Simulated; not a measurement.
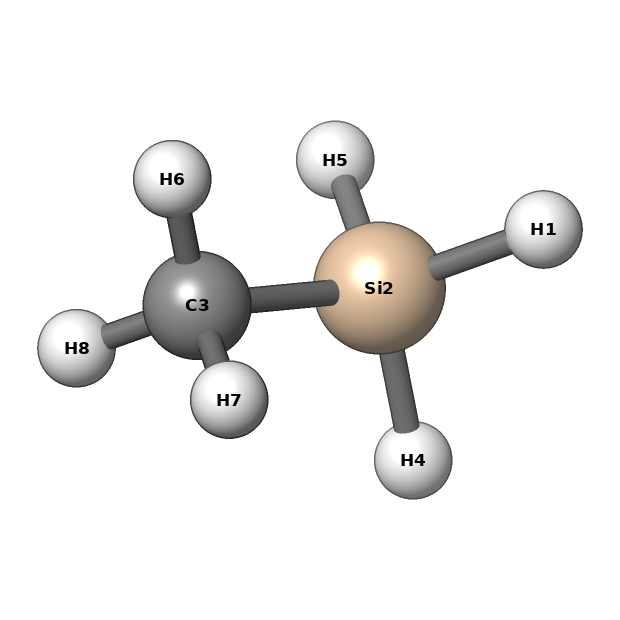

Numbered structure. The geometry was computed by an optimisation with PBE0-D4/def2-TZVP.

List the bonds and their lengths.

```json
{"bond": "H1–Si2", "length (Å)": "1.488"}
{"bond": "Si2–C3", "length (Å)": "1.871"}
{"bond": "Si2–H4", "length (Å)": "1.488"}
{"bond": "Si2–H5", "length (Å)": "1.488"}
{"bond": "C3–H6", "length (Å)": "1.092"}
{"bond": "C3–H7", "length (Å)": "1.092"}
{"bond": "C3–H8", "length (Å)": "1.092"}
```

Run time: the PBE0-D4/def2-TZVP relaxation behind this (8 atoms in its input) took 2.1 s (wall time) on 8 threads of Arm Neoverse V1. The host was shared with other jobs. The program was a development build.
